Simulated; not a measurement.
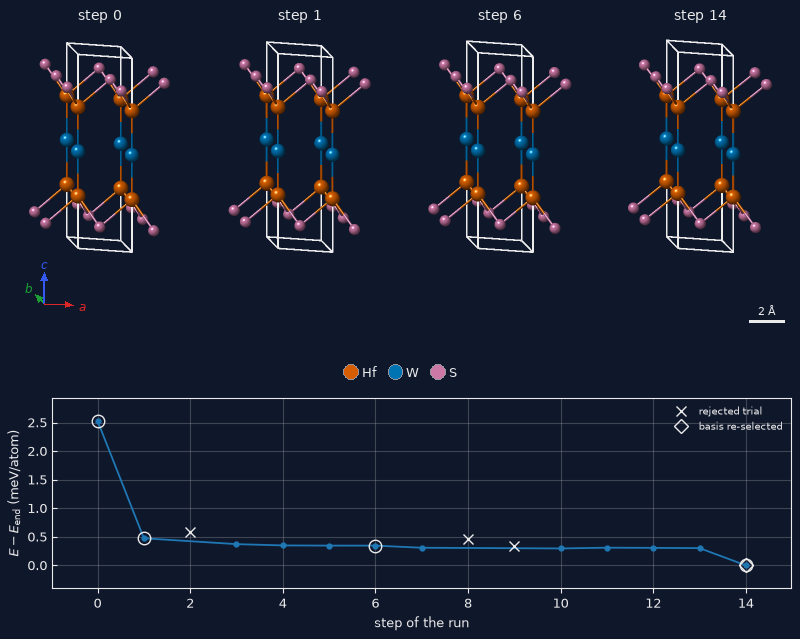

Frames of a relaxation of a crystal of Hf2WS2 (a generated structure, set up in P-3m1), marked on the history of the run. A ball-and-stick model of the cell of the calculation, seen slightly off an axis.

These are results of DFT PBE, scalar-relativistic, plane waves, PAW, not measurements.

The input:
```yaml
crystal:
  lattice:
    - [3.3035954958, 0.0, 0.0]
    - [-1.6517977479, 2.8609976232, 0.0]
    - [0.0, 0.0, 11.4829822337]
  atoms:
    - { symbol: Hf, position: [0.0, 0.0, 0.2706156544] }
    - { symbol: Hf, position: [0.0, 0.0, 0.7293843456] }
    - { symbol: W, position: [0.0, 0.0, 0.5] }
    - { symbol: S, position: [0.3333333333, 0.6666666667, 0.1362024557] }
    - { symbol: S, position: [0.6666666667, 0.3333333333, 0.8637975443] }
basis:
  ecutwfc: 420
kpoints:
  mp_grid: { grid: [12, 12, 4] }
hamiltonian:
  xc: pbe
scf:
  occupations: { method: gaussian, width: 0.1 }
output:
  forces: true
  stress: true
  eigenvalues: true
relax:
  adjacent_minimum: "off"
  f_tol: 0.01
  max_steps: 80
  cell: { stress_tol: 0.05 }
```

Command:
```bash
dft run input.yaml --threads 1 --pin off --max-ram 2560MiB --backend cpu --events-out ev --progress --plain --runs-dir out
```

### What happens along the run?

After 10 accepted moves (14 points after the start) the energy has fallen by 2.5 meV per atom. Largest force component: 0.1 eV/Å at the start, 0.0029 eV/Å at the end. Pressure: 0.15 GPa at the start and −0.01 GPa at the end. The line search rejected the trial steps at points 2, 8, 9 of the run, counted from 0. The SCF was repeated once at an unchanged geometry on a basis and grid sized afresh for the cell, which shifted the energy by 0.3 meV per atom at most. The largest moves relative to the cell, 0.19 Å, are those of S4 and S5. S5 goes along −c. Largest moves by element: S 0.19 Å, Hf 0.12 Å. W stays in place. The drawn cell changes as follows: a = b 3.304 → 3.384 Å (+2.4 %), c 11.483 → 11.621 Å (+1.2 %); the volume changes by +6.2 %. Some distances before and after: Hf1–W3 2.634 → 2.548 Å, Hf1–Hf1 3.304 → 3.384 Å, Hf1–S4 2.454 → 2.458 Å. Among the angles between lasting bonds that change: S4–Hf1–S4 84.6° → 87.0°, Hf1–S4–Hf1 84.6° → 87.0°. The space group stays P-3m1 (No. 164). Energy changes below include the shifts from bases selected anew. From step 0 to 1: S atoms move most (0.07 Å), volume +2.6 %, energy −2.1 meV per atom. From step 1 to 6: S atoms move most (0.06 Å), volume +1.9 %, energy −0.1 meV per atom. From step 6 to 14: S atoms move most (0.05 Å), volume +1.7 %, energy −0.3 meV per atom.

```tsv
step	E − E(0), meV/atom	largest force component, eV/Å	pressure, GPa	volume, Å³/atom	note
0	0.00	0.1042	0.15	21.706	
1	-2.06	0.0302	-0.15	22.263	
2	-1.95	0.0724	0.45	22.283	rejected
3	-2.16	0.0060	0.01	22.317	
4	-2.18	0.0028	0.04	22.402	
5	-2.18	0.0024	0.02	22.512	
6	-2.18	0.0024	0.00	22.678	
7	-2.22	0.0042	0.01	22.899	
8	-2.07	0.0382	0.05	23.225	rejected
9	-2.19	0.0697	0.02	22.966	rejected
10	-2.23	0.0114	0.04	22.932	
11	-2.22	0.0148	0.05	23.044	
12	-2.22	0.0222	0.05	23.045	
13	-2.23	0.0022	-0.01	23.052	
14	-2.53	0.0029	-0.01	23.052	same geometry, new basis
```

Time and hardware: the PBE cell relaxation behind this (5 atoms in its input) took 6.5 min (wall time) on one thread of AMD EPYC 7R43 (Zen 3), with a peak memory of 0.63 GiB. The host was shared with other jobs. The program was a development build.
